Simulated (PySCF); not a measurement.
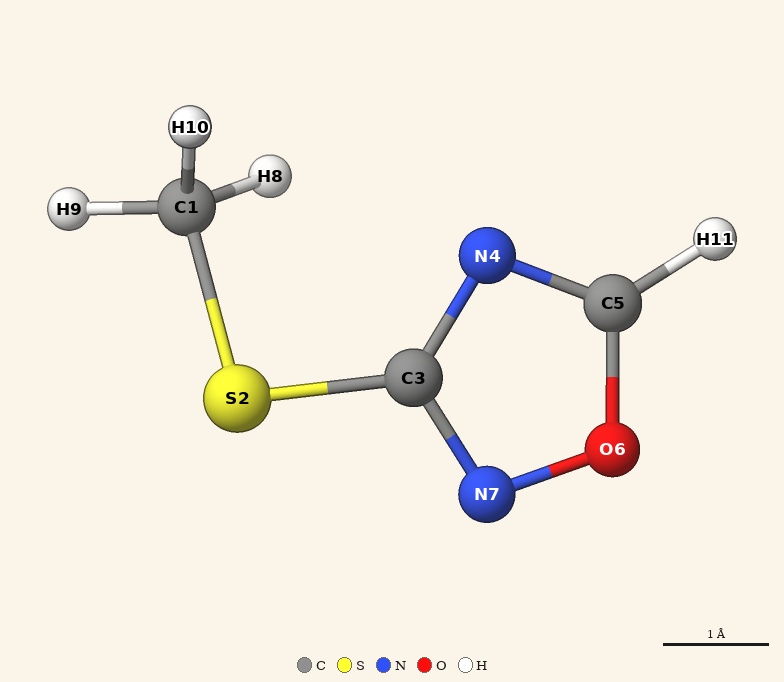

Orthographic view with a scale bar. Geometry: a distorted geometry made from a computed GFN2-xTB structure, not a minimum.

Reconstruct the coordinates (Å) as seen: x to the right, y up, z towards the viewer, origin at the mean of the atomic positions.

```xyz
11
C3H4N2OS
C   -1.94   0.84  -0.16
S   -1.45  -1.00   0.20
C    0.23  -0.80   0.30
N    0.94   0.37   0.21
C    2.14  -0.09   0.02
O    2.13  -1.48   0.05
N    0.93  -1.91   0.16
H   -1.14   1.13  -0.99
H   -3.06   0.82  -0.55
H   -1.90   1.60   0.77
H    3.12   0.53   0.00
```

Timing: the PBE0/pcSseg-1 NMR shielding run behind this (11 atoms in its input) took 59 s of wall time on one thread of Intel Xeon at 2.5 GHz, with a peak memory of 0.79 GiB. The host was shared with other jobs, which can slow a run.
